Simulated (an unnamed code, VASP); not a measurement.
# Cross-check of GaNCl2 (Cl-GaN-Cl chair bilayer, AB) between VASP and the unnamed code, part 2 of 2

Aim: how closely do two programs agree when they are given the same cell, functional and k mesh?  The cell is taken from a series of runs on this material, whose earlier steps may have relaxed or scaled it; both programs get it as it stands.

VASP 6.6.1 and the unnamed code.

So far: The starting structure; the unnamed code: relaxation, PBE with D4.

## (3) VASP: single point, PBE with D4

Level of this step: PBE with D4; plane waves and PAW (Cl, N, Ga_d) (VASP).

The same cell, functional, mesh and smearing now go to VASP, with its own data sets and cutoff.

Lines of VASP's logs that name or quote its potential files are left out.

The input, INCAR:

```
SYSTEM = GaNCl2
PREC = Accurate
ENCUT = 520
EDIFF = 1E-06
NELM = 120
ISMEAR = -1
SIGMA = 0.05
LREAL = .FALSE.
ALGO = Normal
GGA = PE
IVDW = 13
NBANDS = 40
LORBIT = 11
LWAVE = .FALSE.
LCHARG = .FALSE.
ISIF = 2
LDIPOL = .TRUE.
IDIPOL = 3
DIPOL = 0.5 0.5 0.498
LVHAR = .TRUE.
LASPH = .TRUE.
GGA_COMPAT = .FALSE.
NELMDL = -8
KPAR = 2
```

The input, POSCAR:

```
GaNCl2
1.0
    3.1845000000      0.0000000000      0.0000000000
   -1.5922500000      2.7578580000      0.0000000000
    0.0000000000      0.0000000000     55.6266670000
Cl N Ga
4 2 2
Direct
    0.6666666667      0.3333333333      0.3892018193
    0.3333333333      0.6666666667      0.4721356575
    0.0000000000      0.0000000000      0.5278643245
    0.6666666667      0.3333333333      0.6107981807
    0.6666666667      0.3333333333      0.4203020109
    0.0000000000      0.0000000000      0.5589645161
    0.3333333333      0.6666666667      0.4318672014
    0.6666666667      0.3333333333      0.5705297245
```

The input, KPOINTS:

```
Automatic mesh
0
Gamma
12 12 1
0 0 0
```

PAW data sets: Cl, N and Ga_d (PBE family, release 64).

On the command line:

```
$ mpirun -np 2 vasp_std
```

Numbers of over 12 decimals in the logs are rounded to 6 here.

Log:

```text
[banner, memory and clock lines left out]
running    2 mpi-ranks, on    1 nodes
 distrk:  each k-point on    1 cores,    2 groups
 distr:  one band on    1 cores,    1 groups

 POSCAR found type information on POSCAR ClN Ga
 POSCAR found :  3 types and       8 ions
 LDA part: xc-table for (Slater+PW92), standard interpolation
|                                                                             |
|           W    W    AA    RRRRR   N    N  II  N    N   GGGG   !!!           |
|           W    W   A  A   R    R  NN   N  II  NN   N  G    G  !!!           |
|           W    W  A    A  R    R  N N  N  II  N N  N  G       !!!           |
|           W WW W  AAAAAA  RRRRR   N  N N  II  N  N N  G  GGG   !            |
|           WW  WW  A    A  R   R   N   NN  II  N   NN  G    G                |
|           W    W  A    A  R    R  N    N  II  N    N   GGGG   !!!           |
|                                                                             |
|     One of the lattice vectors is very long (>50 A), but AMIN is rather     |
|     large. This can spoil convergence since charge sloshing might occur     |
|     along the long lattice vector. If problems with convergence are         |
|     observed, try to decrease AMIN to a smaller value (e.g. 0.01).          |
|     Note: This warning only applies if the self-consistency cycle is        |
|     used.                                                                   |
|                                                                             |

 POSCAR, INCAR and KPOINTS ok, starting setup
 FFT: planning ... GRIDC
 FFT: planning ... GRID_SOFT
 FFT: planning ... GRID
 WAVECAR not read
 entering main loop
       N       E                     dE             d eps       ncg     rms          rms(c)
DAV:   1     0.628186289702E+03    0.62819E+03   -0.26390E+04  1704   0.140E+03
DAV:   2     0.850050574910E+02   -0.54318E+03   -0.52405E+03  2080   0.324E+02
DAV:   3    -0.270956234735E+02   -0.11210E+03   -0.11003E+03  1968   0.147E+02
DAV:   4    -0.339111434271E+02   -0.68155E+01   -0.66759E+01  2240   0.446E+01
DAV:   5    -0.340654689544E+02   -0.15433E+00   -0.15393E+00  1904   0.608E+00
DAV:   6    -0.340732259234E+02   -0.77570E-02   -0.77559E-02  2328   0.134E+00
DAV:   7    -0.340733662248E+02   -0.14030E-03   -0.14030E-03  1968   0.151E-01
DAV:   8    -0.340733686430E+02   -0.24181E-05   -0.24182E-05  2296   0.247E-02    0.212E+01
DAV:   9    -0.306348470856E+02    0.34385E+01   -0.68283E+00  2368   0.552E+01    0.109E+01
DAV:  10    -0.330556526775E+02   -0.24208E+01   -0.10832E+01  2152   0.281E+01    0.959E+00
DAV:  11    -0.339263840441E+02   -0.87073E+00   -0.19843E+01  2368   0.318E+01    0.187E+01
DAV:  12    -0.313941437841E+02    0.25322E+01   -0.25455E+00  1832   0.767E+00    0.657E+00
DAV:  13    -0.315799291719E+02   -0.18579E+00   -0.30452E+00  2584   0.136E+01    0.824E+00
DAV:  14    -0.307824705919E+02    0.79746E+00   -0.20847E+00  2288   0.129E+01    0.199E+00
[...]
DAV:  39    -0.305844490367E+02    0.16343E-04   -0.43117E-06  1672   0.276E-02    0.699E-02
DAV:  40    -0.305844353541E+02    0.13683E-04   -0.13860E-05  2032   0.364E-02    0.532E-02
DAV:  41    -0.305844240498E+02    0.11304E-04   -0.22766E-06  1560   0.124E-02    0.488E-02
DAV:  42    -0.305844128191E+02    0.11231E-04   -0.54768E-07  1144   0.783E-03    0.449E-02
DAV:  43    -0.305843834704E+02    0.29349E-04   -0.72647E-06  1712   0.338E-02    0.230E-02
DAV:  44    -0.305843772075E+02    0.62629E-05   -0.41045E-06  1792   0.196E-02    0.175E-02
DAV:  45    -0.305843759238E+02    0.12837E-05   -0.16749E-06  1296   0.127E-02    0.138E-02
DAV:  46    -0.305843758292E+02    0.94527E-07   -0.96640E-07  1280   0.874E-03
   1 F= -.32692613E+02 E0= -.32688587E+02  d E =-.805197E-02
```

Hardware: 2 MPI ranks of Intel Xeon Platinum 8375C at 2.90GHz (Ice Lake), shared host.

From OUTCAR (step 3):

```text
ion  position               nearest neighbor table
   1  0.667  0.333  0.389-   5 1.73
   2  0.333  0.667  0.472-   7 2.24
   3  0.000  0.000  0.528-   6 1.73
   4  0.667  0.333  0.611-   8 2.24
   5  0.667  0.333  0.420-   1 1.73   7 1.95   7 1.95   7 1.95
   6  0.000  0.000  0.559-   3 1.73   8 1.95   8 1.95   8 1.95
   7  0.333  0.667  0.432-   5 1.95   5 1.95   5 1.95   2 2.24
   8  0.667  0.333  0.571-   6 1.95   6 1.95   6 1.95   4 2.24

  LATTYP: Found a hexagonal cell.
 ALAT       =     3.1845000000
 C/A-ratio  =    17.4679437902

 Subroutine GETGRP returns: Found  6 space group operations
 (whereof  6 operations were pure point group operations)

The static configuration has the point symmetry C_3v.

 Found     19 irreducible k-points:

   k-points           NKPTS =     19   k-points in BZ     NKDIM =     19   number of bands    NBANDS=     40

   dimension x,y,z NGX =    24 NGY =   24 NGZ =  420
   dimension x,y,z NGXF=    48 NGYF=   48 NGZF=  840

   ENCUT  =  520.0 eV  38.22 Ry    6.18 a.u.   5.92  5.92103.43*2*pi/ulx,y,z

   NELECT =      64.0000    total number of electrons

 k-points in reciprocal lattice and weights: Automatic mesh
   0.00000000  0.00000000  0.00000000       0.007
   0.08333333 -0.00000000  0.00000000       0.042
   0.16666667  0.00000000  0.00000000       0.042
   0.25000000 -0.00000000  0.00000000       0.042
   0.33333333 -0.00000000  0.00000000       0.042
   0.41666667  0.00000000  0.00000000       0.042
   0.50000000 -0.00000000  0.00000000       0.021
   0.08333333  0.08333333  0.00000000       0.042
   0.16666667  0.08333333  0.00000000       0.083
[...]
0.33333333  0.25000000  0.00000000       0.083
   0.33333333  0.33333333  0.00000000       0.014

 dipolmoment           0.000000      0.000000      0.142967 electrons x Angstroem

 average (electrostatic) potential at core
       1 -99.9484       2 -97.4863       3 -99.1401       4 -96.9887       5 -73.6167
       6 -72.9350       7 -73.8769       8 -73.2366

 E-fermi :  -2.3008

 k-point     1 :       0.0000    0.0000    0.0000
  band No.  band energies     occupation
    ...
     29      -2.8231      1.99994
     30      -2.8231      1.99994
     31      -2.5849      1.99321
     32      -2.2560      0.57968
     33      -2.2560      0.57968
     34      -1.6584      0.00001
     35      -0.6928      0.00000
     36       0.2962      0.00000
     37       1.0433      0.00000
     38       1.2470      0.00000
    ...

 k-point     2 :       0.0833   -0.0000    0.0000
  band No.  band energies     occupation
    ...
     29      -3.2007      2.00000
     30      -2.8829      1.99998
     31      -2.6187      1.99654
     32      -2.3156      1.14747
     33      -2.3152      1.14379
     34      -1.3863      0.00000
     35      -0.4711      0.00000
     36       0.4964      0.00000
     37       1.1753      0.00000
     38       1.3812      0.00000
    ...

 k-point     3 :       0.1667    0.0000    0.0000
  band No.  band energies     occupation
    ...
     28      -4.0168      2.00000
     29      -3.4306      2.00000
     30      -3.4015      2.00000
     31      -3.0413      2.00000
     32      -2.4734      1.93863
     33      -1.8972      0.00062
     34      -0.9354      0.00000
     35       0.0727      0.00000
     36       0.9838      0.00000
     37       1.5578      0.00000
    ...

  DFT-D4 for vdW energy calculation

  Edisp (eV):   -2.10824

  Total       9.62465     9.62465    -1.87898    -0.00000     0.00000     0.00000
  in kB      31.56453    31.56453    -6.16221    -0.00000     0.00000     0.00000
  external pressure =       18.99 kB  Pullay stress =        0.00 kB

  energy-cutoff  :      520.00
  volume of cell :      488.54
      direct lattice vectors                 reciprocal lattice vectors
     3.184500000  0.000000000  0.000000000     0.314021039  0.181300125  0.000000000
    -1.592250000  2.757858000  0.000000000     0.000000000  0.362600250  0.000000000
     0.000000000  0.000000000 55.626667000     0.000000000  0.000000000  0.017976989

 POSITION                                       TOTAL-FORCE (eV/Angst)
 -----------------------------------------------------------------------------------
      1.59225      0.91929     21.65000        -0.000000     -0.000000     -1.317568
     -0.00000      1.83857     26.26333         0.000000     -0.000000     -1.390359
      0.00000      0.00000     29.36333         0.000000     -0.000000     -1.225219
      1.59225      0.91929     33.97667        -0.000000     -0.000000     -1.460679
      1.59225      0.91929     23.38000        -0.000000      0.000000      0.643040
      0.00000      0.00000     31.09333         0.000000      0.000000      0.588180
     -0.00000      1.83857     24.02333         0.000000     -0.000000      2.145398
      1.59225      0.91929     31.73667        -0.000000     -0.000000      2.017208
 -----------------------------------------------------------------------------------
    total drift:                                0.000002     -0.000001      0.000129

  FREE ENERGIE OF THE ION-ELECTRON SYSTEM (eV)
  ---------------------------------------------------
  free  energy   TOTEN  =       -32.6926126778 eV

  energy  without entropy=      -32.6845607057  energy(sigma->0) =      -32.68858669

 vacuum level on the upper side and lower side of the slab         4.095         1.149

 total charge
# of ion       s       p       d       tot
------------------------------------------
    1        1.615   3.470   0.000   5.085
    2        1.612   3.501   0.000   5.113
    3        1.620   3.454   0.000   5.075
    4        1.615   3.476   0.000   5.090
    5        1.245   2.485   0.000   3.731
    6        1.235   2.495   0.000   3.730
    7        0.791   0.842  10.153  11.787
    8        0.786   0.846  10.154  11.786
--------------------------------------------------
tot         10.520  20.570  20.308  51.397

[... 3 further parts left out ...]
```

## (4) Side by side

Known differences besides the PAW data sets themselves: the unnamed code cuts the interaction across the vacuum, VASP repeats the sheet with a dipole correction; the cutoff is 420 eV in the unnamed code and 520 eV in VASP. Total energies have different zeros and are not compared.

Forces (eV/Å; atoms numbered as in POSCAR):

| atom | unnamed code x, y, z | VASP x, y, z |
| --- | --- | --- |
| Cl1 | 0.000, 0.000, -1.461 | 0.000, 0.000, -1.318 |
| Cl2 | 0.000, 0.000, -1.372 | 0.000, 0.000, -1.390 |
| Cl3 | 0.000, 0.000, -1.378 | 0.000, 0.000, -1.225 |
| Cl4 | 0.000, 0.000, -1.445 | 0.000, 0.000, -1.461 |
| N5 | 0.000, 0.000, 0.791 | 0.000, 0.000, 0.643 |
| N6 | 0.000, 0.000, 0.740 | 0.000, 0.000, 0.588 |
| Ga7 | 0.000, 0.000, 2.131 | 0.000, 0.000, 2.145 |
| Ga8 | 0.000, 0.000, 1.993 | 0.000, 0.000, 2.017 |

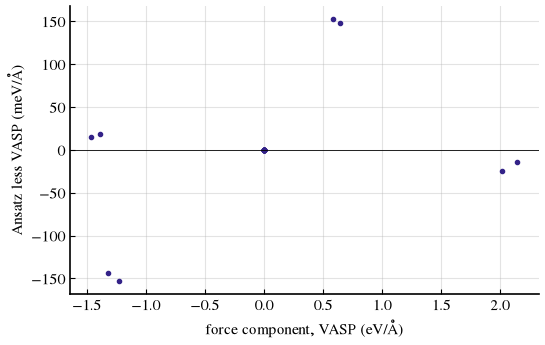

Difference of the force components against their size.

The forces differ by 61 meV/Å r.m.s., which is 7.4 % of the r.m.s. force of 0.84 eV/Å (both taken over all components).

## (5) Results

```json
{"r.m.s. force difference (single point, PBE with D4)": "7.4 % of the r.m.s. force"}
```

The r.m.s. force difference is 7.4 % of the r.m.s. force (single point, PBE with D4), beyond the 3 % picked in this series as the mark of a large difference. No further run finished for the single point, PBE with D4 pair, so its cause stays open. 1 further run on this material is not shown. Differences of this kind measure data sets and numerical settings, not the functional's error against experiment.

[Lines on the potential files, build, host, timing and source positions are cut from VASP's logs without a mark.]

[Logs are printed without paths, hosts, clocks, repeated set-up lines and the standing remarks that a program may print on its own settings, such as how far it seeks lower states.]

[Hosts, paths, dates, database ids (printed as entryN), source tags and the programs' standing remarks are cut or masked in the printed files.]
